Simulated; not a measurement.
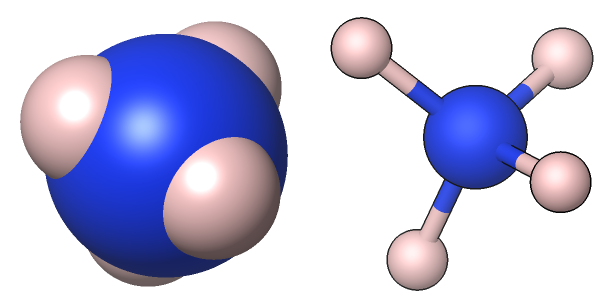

Two views of one molecule. Colours: hydrogen pink, silicon blue.

Question: Which formula does it have?

Answer: SiH₄, 5 atoms: 1 silicon and 4 hydrogen.

Question: What is the point group of this geometry?

Answer: Td.

Question: How many bonds of each kind are drawn?

Answer: 4 Si–H. Sticks follow a distance rule.

The parts below concern this one geometry. Atoms keep their numbers from picture to picture. The computed structure is the end point of a PBE0-D4/def2-TZVP optimisation.

Electronic properties

Properties computed with RKS PBE0-D4/def2-TZVPP.

Question: Give the HOMO–LUMO gap at this level.

Answer: 10.92 eV.

Question: What is the HOMO energy (Kohn–Sham orbital)?

Answer: −9.86 eV.

Vibrations

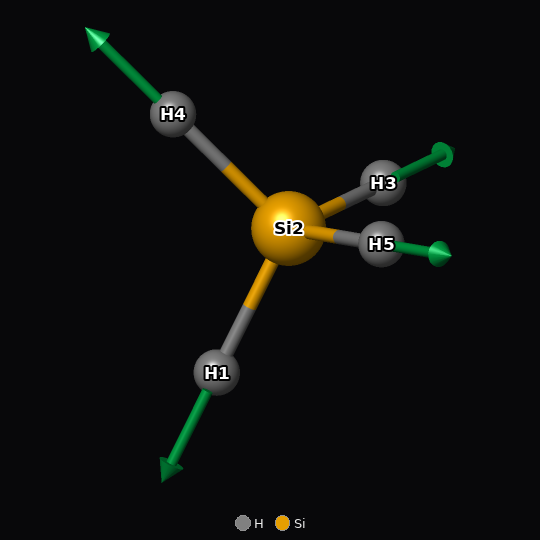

The arrows show one normal mode. Harmonic vibrations computed with RKS PBE0-D4/def2-TZVP at a stationary point of the same level.

Question: What kind of motion is it?

Answer: Mostly in-phase stretching of 4 Si–H bonds.

Question: Estimate its harmonic wavenumber.

Answer: 2235 cm⁻¹; it is mode 6 of 9 counted from the lowest.

Charges

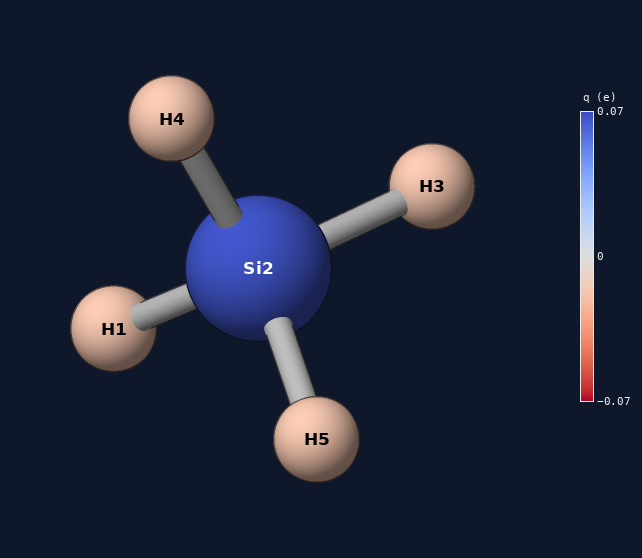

Atoms are coloured by their Mulliken charges. Properties computed with RKS PBE0-D4/def2-TZVP.

Give the Mulliken charges atom by atom.

| atom | value (e) |
| --- | --- |
| H1 | −0.02 |
| Si2 | 0.07 |
| H3 | −0.02 |
| H4 | −0.02 |
| H5 | −0.02 |

Mulliken values depend strongly on the basis set and can even reverse the polarity of a bond.

Wall-clock times with 5 atoms in the input: PBE0-D4/def2-TZVPP, 0.71 s; PBE0-D4/def2-TZVP relaxation, 6 s; PBE0-D4/def2-TZVP vibrational analysis, 10 s. They ran on 4 threads of Intel Xeon at 2.5 GHz. Launch command: `dft run in.yaml --threads 4 --pin off --events-out ev --progress --plain --max-ram 9574MiB`. The times give a sense of scale, and aren't a controlled comparison. The hosts were shared with other jobs. The program was a development build.
